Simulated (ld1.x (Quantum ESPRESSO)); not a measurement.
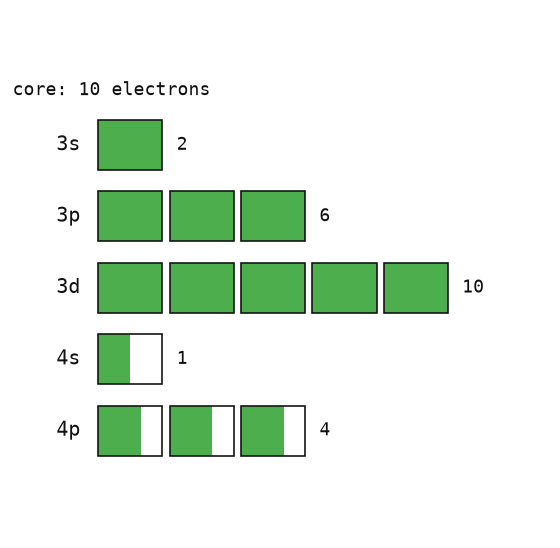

The valence shells of the reference configuration: a box for each of the 2l + 1 orbitals, shaded by the share of the shell that is filled, with the electron count at the right.

**As: pseudopotential generation (part 1 of 2)**

- system: arsenic (As, Z = 33), core [Ne], reference valence 3s2 3p6 3d10 4s1 4p4, valence charge 23.
- method: TM potential, PBE, scalar-relativistic, made with ld1.x (Quantum ESPRESSO) 7.5

**Key numbers**

- outcome: generated; the pseudo-atom misses its reference levels by up to 3.16 eV (4s, which has no pseudo-wave of its own); ld1.x warns of wrong node counts
- reference test: the pseudo-atom misses its own reference levels by up to 3.16 eV
- cutoffs needed: 230 Ry and over 300 Ry (the cutoffs, on a coarse ladder, from which the occupation-weighted sum of valence levels, in a spherical-Bessel basis at the reference potential, stays within 10 and 1 mRy of its value at 400 Ry); ghost states and empty shells don't enter this sum
- ghost test: no ghost state below the valence levels in the s, p, f, d channels (spherical-Bessel basis up to 400 Ry, 20 bohr box)
- largest excitation error: +6852 meV (all-electron minus pseudo) for 3s2 3p6 3d10 4s2 4p0, out of 7 test configurations
- range over which the phases arctan(r u′/u) at the test radius agree within 0.05 rad (a looser test near the poles than one of phase shifts): s: up to about -2.8 Ry; p: up to about -1.0 Ry; d: up to about 1.8 Ry; f: over the whole range computed
- hardware: 1 CPU thread, shared host
- wall time: 2.7 s

**Notes**

An excitation error of 6852 meV in its own tests makes this a poorly transferable potential. ld1.x warns that it found 1 node in place of 0 for 3s. It picks states by counting nodes, so it can end on another state than the one meant. In the reference test the levels of these shells still match within 0.00002 Ry.

**Input file**
```
 &input
   title='As', zed=33., rel=1, dft='PBE', iswitch=3,
   config='[Ar] 3d10 4s1 4p4 4f-2',
   nld=4, rlderiv=1.25, eminld=-16.0, emaxld=5.0, deld=0.04
 /
 &inputp
   pseudotype=2, tm=.true., lloc=2,
   nlcc=.true., rcore=0.65,
   file_pseudopw='As.UPF', file_wfcaegen='ae.wfc', file_wfcncgen='nc.wfc', file_beta='beta', file_chi='chi'
 /
4
3S  1  0   2.00   0.00  1.00  1.00  0.0
3P  2  1   6.00   0.00  1.00  1.00  0.0
4F  4  3  -2.00  -0.20  0.95  0.95  0.0
3D  3  2  10.00   0.00  1.15  1.15  0.0
 &test
   configts(1)='3s2 3p6 3d10 4s1 4p4'
 /
```

**Input of the test run**
```
 &input
   title='As', zed=33., rel=1, dft='PBE', iswitch=2,
   config='[Ar] 3d10 4s1 4p4 4f-2'
 /
 &test
   file_pseudo='As.UPF', nconf=8,
   configts(1)='3s2 3p6 3d10 4s1 4p4',
   configts(2)='3s2 3p6 3d10 4s2 4p3',
   configts(3)='3s2 3p6 3d10 4s2 4p2',
   configts(4)='3s2 3p6 3d10 4s2 4p1',
   configts(5)='3s2 3p6 3d10 4s2 4p2.5',
   configts(6)='3s2 3p6 3d10 4s1 4p3',
   configts(7)='3s2 3p6 3d10 4s2 4p0',
   configts(8)='3s2 3p6 3d9 4s2 4p4'
 /
```

Run as:
```bash
ld1.x < As.in > As.out
```

**Output**
```
     Program LD1 v.7.5
     --------------------------- All-electron run ----------------------------

     As
     scalar relativistic calculation

     atomic number is 33.00
     dft =PBE   lsd =0 sic =0 latt =0  beta=0.20 tr2=1.0E-14
     Exchange-correlation= PBE
                           (   1   4   3   4   0   0   0)
     mesh =1209 r(mesh) =  99.83237 a.u. xmin = -7.00 dx = 0.01250
     1 Ry =  13.60569312 eV, c = 137.03599908

     n l     nl                  e(Ry)          e(Ha)          e(eV)
     1 0     1S 1( 2.00)      -861.4962      -430.7481    -11721.2536
     2 0     2S 1( 2.00)      -109.3972       -54.6986     -1488.4252
     2 1     2P 1( 6.00)       -95.9389       -47.9695     -1305.3155
     3 0     3S 1( 2.00)       -14.1123        -7.0561      -192.0075
     3 1     3P 1( 6.00)        -9.9497        -4.9748      -135.3723
     3 2     3D 1(10.00)        -3.1088        -1.5544       -42.2974
     4 0     4S 1( 1.00)        -1.1297        -0.5649       -15.3704
     4 1     4P 1( 4.00)        -0.4291        -0.2145        -5.8380

     final scf error:  8.5E-15 reached in  31 iterations

     Etot =   -4520.924689 Ry,   -2260.462344 Ha,  -61510.313946 eV

     Ekin =    4607.945516 Ry,    2303.972758 Ha,   62694.292618 eV
     Encl =  -10893.691147 Ry,   -5446.845574 Ha, -148216.218727 eV
     Eh   =    1931.922360 Ry,     965.961180 Ha,   26285.142764 eV
     Exc  =    -167.101417 Ry,     -83.550709 Ha,   -2273.530601 eV

     normalization and overlap integrals

     s(1S/1S) =  1.000000  <r> =   0.0455  <r2> =    0.0028  r(max) =   0.0296
     s(2S/2S) =  1.000000  <r> =   0.2028  <r2> =    0.0485  r(max) =   0.1701
     s(2P/2P) =  1.000000  <r> =   0.1772  <r2> =    0.0385  r(max) =   0.1358
     s(3S/3S) =  1.000000  <r> =   0.5982  <r2> =    0.4124  r(max) =   0.5239
     s(3P/3P) =  1.000000  <r> =   0.6170  <r2> =    0.4473  r(max) =   0.5239
     s(3D/3D) =  1.000000  <r> =   0.6767  <r2> =    0.5787  r(max) =   0.4740
     s(4S/4S) =  1.000000  <r> =   1.9169  <r2> =    4.2298  r(max) =   1.6136
     s(4P/4P) =  1.000000  <r> =   2.4840  <r2> =    7.2982  r(max) =   1.9464

     ------------------------ End of All-electron run ------------------------

     --------------------- Generating NC pseudopotential ---------------------

      Generating local pot.: lloc=2, matching radius rcloc =   1.1500

      Computing core charge for nlcc:

       r > 0.66 : true rho core
       r < 0.66 : rho core = a sin(br)/r    a=   0.85  b=   4.42

      Integrated core pseudo-charge :   4.99

      Wfc   3S  rcut= 1.003  Using Troullier-Martins method

      Wfc   3P  rcut= 1.003  Using Troullier-Martins method

      Wfc   4F  rcut= 0.955  Using Troullier-Martins method

     ------------------- End of pseudopotential generation -------------------

     --------------------------- All-electron run ----------------------------

     As
     scalar relativistic calculation

     atomic number is 33.00
     dft =PBE   lsd =0 sic =0 latt =0  beta=0.20 tr2=1.0E-14
     Exchange-correlation= PBE
                           (   1   4   3   4   0   0   0)
     mesh =1209 r(mesh) =  99.83237 a.u. xmin = -7.00 dx = 0.01250
     1 Ry =  13.60569312 eV, c = 137.03599908

     n l     nl                  e(Ry)          e(Ha)          e(eV)
     1 0     1S 1( 2.00)      -861.4962      -430.7481    -11721.2536
     2 0     2S 1( 2.00)      -109.3972       -54.6986     -1488.4252
     2 1     2P 1( 6.00)       -95.9389       -47.9695     -1305.3155
     3 0     3S 1( 2.00)       -14.1123        -7.0561      -192.0075
     3 1     3P 1( 6.00)        -9.9497        -4.9748      -135.3723
     3 2     3D 1(10.00)        -3.1088        -1.5544       -42.2974
     4 0     4S 1( 1.00)        -1.1297        -0.5649       -15.3704
     4 1     4P 1( 4.00)        -0.4291        -0.2145        -5.8380

     final scf error:  8.5E-15 reached in  31 iterations

     Etot =   -4520.924689 Ry,   -2260.462344 Ha,  -61510.313946 eV

     Ekin =    4607.945516 Ry,    2303.972758 Ha,   62694.292618 eV
     Encl =  -10893.691147 Ry,   -5446.845574 Ha, -148216.218727 eV
     Eh   =    1931.922360 Ry,     965.961180 Ha,   26285.142764 eV
     Exc  =    -167.101417 Ry,     -83.550709 Ha,   -2273.530601 eV

     normalization and overlap integrals

     s(1S/1S) =  1.000000  <r> =   0.0455  <r2> =    0.0028  r(max) =   0.0296
     s(2S/2S) =  1.000000  <r> =   0.2028  <r2> =    0.0485  r(max) =   0.1701
     s(2P/2P) =  1.000000  <r> =   0.1772  <r2> =    0.0385  r(max) =   0.1358
     s(3S/3S) =  1.000000  <r> =   0.5982  <r2> =    0.4124  r(max) =   0.5239
     s(3P/3P) =  1.000000  <r> =   0.6170  <r2> =    0.4473  r(max) =   0.5239
     s(3D/3D) =  1.000000  <r> =   0.6767  <r2> =    0.5787  r(max) =   0.4740
     s(4S/4S) =  1.000000  <r> =   1.9169  <r2> =    4.2298  r(max) =   1.6136
     s(4P/4P) =  1.000000  <r> =   2.4840  <r2> =    7.2982  r(max) =   1.9464

     ------------------------ End of All-electron run ------------------------

     Computing logarithmic derivative in   1.24890

       Warning: n=1, l=0 expected 0 nodes, found 1
       Setting wfc to zero for this iteration
       (This warning will only be printed once per wavefunction)

     Computing logarithmic derivative in   1.24890
     Computing the partial wave expansion
     R is outside the sphere for l=    0 j= 0.00
     R is outside the sphere for l=    1 j= 0.00
       no projector for channel:   2
     R is outside the sphere for l=    3 j= 0.00

     ---------------------- Testing the pseudopotential ----------------------

     As
     scalar relativistic calculation

     atomic number is 33.00   valence charge is 23.00
     dft =PBE   lsd =0 sic =0 latt =0  beta=0.20 tr2=1.0E-14
     mesh =1209 r(mesh) =  99.83237 xmin = -7.00 dx = 0.01250

     n l     nl             e AE (Ry)        e PS (Ry)    De AE-PS (Ry)
     1 0     3S   1( 2.00)      -14.11229      -14.11227       -0.00002
     2 1     3P   1( 6.00)       -9.94968       -9.94969        0.00002
     3 2     3D   1(10.00)       -3.10880       -3.10882        0.00002
     2 0     4S   1( 1.00)       -1.12970       -1.36184        0.23214  !
     3 1     4P   1( 4.00)       -0.42908       -0.38109       -0.04799  !

     eps = 4.7E-15  iter = 28

     Etot =   -4520.924689 Ry,   -2260.462344 Ha,  -61510.313946 eV
     Etotps =  -656.956204 Ry,    -328.478102 Ha,   -8938.344508 eV

     Ekin =     371.078918 Ry,     185.539459 Ha,    5048.785888 eV
     Encl =   -1615.649401 Ry,    -807.824701 Ha,  -21982.029949 eV
     Ehrt =     547.562177 Ry,     273.781089 Ha,    7449.962950 eV
     Ecxc =     -57.216274 Ry,     -28.608137 Ha,    -778.467060 eV
     (Ecc =      -2.794329 Ry,      -1.397164 Ha,     -38.018781 eV)
     Epseu=      97.268375 Ry,      48.634188 Ha,    1323.403663 eV

     ---------------------- End of pseudopotential test ----------------------
```

**Output of the test run (extracts)**
```
     ---------------------- Testing the pseudopotential ----------------------

     As
     scalar relativistic calculation

     atomic number is 33.00   valence charge is 23.00
     dft =PBE   lsd =0 sic =0 latt =0  beta=0.20 tr2=1.0E-14
     mesh =1209 r(mesh) =  99.83237 xmin = -7.00 dx = 0.01250

     n l     nl             e AE (Ry)        e PS (Ry)    De AE-PS (Ry)
     1 0     3S   1( 2.00)      -14.11229      -14.11227       -0.00002
     2 1     3P   1( 6.00)       -9.94968       -9.94969        0.00002
     3 2     3D   1(10.00)       -3.10880       -3.10882        0.00002
     2 0     4S   1( 1.00)       -1.12970       -1.36184        0.23214  !
     3 1     4P   1( 4.00)       -0.42908       -0.38109       -0.04799  !

     eps = 4.7E-15  iter = 28

     Etot =   -4520.924689 Ry,   -2260.462344 Ha,  -61510.313946 eV
     Etotps =  -656.956204 Ry,    -328.478102 Ha,   -8938.344508 eV

     Ekin =     371.078918 Ry,     185.539459 Ha,    5048.785888 eV
     Encl =   -1615.649401 Ry,    -807.824701 Ha,  -21982.029949 eV
     Ehrt =     547.562177 Ry,     273.781089 Ha,    7449.962950 eV
     Ecxc =     -57.216274 Ry,     -28.608137 Ha,    -778.467060 eV
     (Ecc =      -2.794329 Ry,      -1.397164 Ha,     -38.018781 eV)
     Epseu=      97.268375 Ry,      48.634188 Ha,    1323.403663 eV

     ---------------------- End of pseudopotential test ----------------------

     ---------------------- Testing the pseudopotential ----------------------

     As
     scalar relativistic calculation

     atomic number is 33.00   valence charge is 23.00
     dft =PBE   lsd =0 sic =0 latt =0  beta=0.20 tr2=1.0E-14
     mesh =1209 r(mesh) =  99.83237 xmin = -7.00 dx = 0.01250

     n l     nl             e AE (Ry)        e PS (Ry)    De AE-PS (Ry)
     1 0     3S   1( 2.00)      -13.98721      -13.82560       -0.16161  !
     2 1     3P   1( 6.00)       -9.82512       -9.67446       -0.15066  !
     3 2     3D   1(10.00)       -2.98741       -2.85414       -0.13327  !
     2 0     4S   1( 2.00)       -1.06528       -1.21694        0.15165  !
     3 1     4P   1( 3.00)       -0.38182       -0.32437       -0.05745  !

     eps = 3.8E-15  iter = 26

     Etot =   -4521.616832 Ry,   -2260.808416 Ha,  -61519.731037 eV
     Etotps =  -657.891680 Ry,    -328.945840 Ha,   -8951.072312 eV
     dEtot_ae =      -0.692143 Ry
     dEtot_ps =      -0.935476 Ry,   Delta E=       0.243333 Ry

     Ekin =     370.403415 Ry,     185.201707 Ha,    5039.595192 eV
     Encl =   -1624.295567 Ry,    -812.147784 Ha,  -22099.667032 eV
     Ehrt =     552.829568 Ry,     276.414784 Ha,    7521.629449 eV
     Ecxc =     -57.418402 Ry,     -28.709201 Ha,    -781.217151 eV
     (Ecc =      -2.794329 Ry,      -1.397164 Ha,     -38.018781 eV)
     Epseu=     100.589306 Ry,      50.294653 Ha,    1368.587231 eV

     ---------------------- End of pseudopotential test ----------------------

     ---------------------- Testing the pseudopotential ----------------------

     As
     scalar relativistic calculation

     atomic number is 33.00   valence charge is 23.00
     dft =PBE   lsd =0 sic =0 latt =0  beta=0.20 tr2=1.0E-14
     mesh =1209 r(mesh) =  99.83237 xmin = -7.00 dx = 0.01250

     n l     nl             e AE (Ry)        e PS (Ry)    De AE-PS (Ry)
     1 0     3S   1( 2.00)      -14.70548      -14.49434       -0.21114  !
     2 1     3P   1( 6.00)      -10.54334      -10.34431       -0.19903  !
     3 2     3D   1(10.00)       -3.70427       -3.52477       -0.17949  !
     2 0     4S   1( 2.00)       -1.71657       -1.85784        0.14127  !
     3 1     4P   1( 2.00)       -0.98044       -0.89972       -0.08072  !

     eps = 5.7E-15  iter = 24

     Etot =   -4520.944389 Ry,   -2260.472195 Ha,  -61510.581986 eV
     Etotps =  -657.288991 Ry,    -328.644495 Ha,   -8942.872301 eV
     dEtot_ae =      -0.019701 Ry
     dEtot_ps =      -0.332787 Ry,   Delta E=       0.313086 Ry

     Ekin =     370.008160 Ry,     185.004080 Ha,    5034.217473 eV
     Encl =   -1609.249089 Ry,    -804.624544 Ha,  -21894.949258 eV
     Ehrt =     537.975444 Ry,     268.987722 Ha,    7319.528804 eV
     Ecxc =     -56.825552 Ry,     -28.412776 Ha,    -773.151019 eV
     (Ecc =      -2.794329 Ry,      -1.397164 Ha,     -38.018781 eV)
     Epseu=     100.802046 Ry,      50.401023 Ha,    1371.481699 eV

     ---------------------- End of pseudopotential test ----------------------

     ---------------------- Testing the pseudopotential ----------------------

     As
     scalar relativistic calculation

     atomic number is 33.00   valence charge is 23.00
     dft =PBE   lsd =0 sic =0 latt =0  beta=0.20 tr2=1.0E-14
     mesh =1209 r(mesh) =  99.83237 xmin = -7.00 dx = 0.01250

     n l     nl             e AE (Ry)        e PS (Ry)    De AE-PS (Ry)
     1 0     3S   1( 2.00)      -15.55695      -15.28951       -0.26745  !
     2 1     3P   1( 6.00)      -11.39456      -11.14098       -0.25358  !
     3 2     3D   1(10.00)       -4.55237       -4.32186       -0.23051  !
     2 0     4S   1( 2.00)       -2.45831       -2.60405        0.14574  !
     3 1     4P   1( 1.00)       -1.66610       -1.56958       -0.09652  !

     eps = 9.4E-15  iter = 29

     Etot =   -4519.627442 Ry,   -2259.813721 Ha,  -61492.664003 eV
     Etotps =  -656.060991 Ry,    -328.030495 Ha,   -8926.164510 eV
     dEtot_ae =       1.297247 Ry
     dEtot_ps =       0.895213 Ry,   Delta E=       0.402034 Ry

     Ekin =     369.333239 Ry,     184.666620 Ha,    5025.034711 eV
     Encl =   -1591.396421 Ry,    -795.698210 Ha,  -21652.051341 eV
     Ehrt =     521.058600 Ry,     260.529300 Ha,    7089.363416 eV
     Ecxc =     -56.105704 Ry,     -28.052852 Ha,    -763.356996 eV
     (Ecc =      -2.794329 Ry,      -1.397164 Ha,     -38.018781 eV)
     Epseu=     101.049295 Ry,      50.524648 Ha,    1374.845700 eV

     ---------------------- End of pseudopotential test ----------------------
```

(Continued in part 2.)
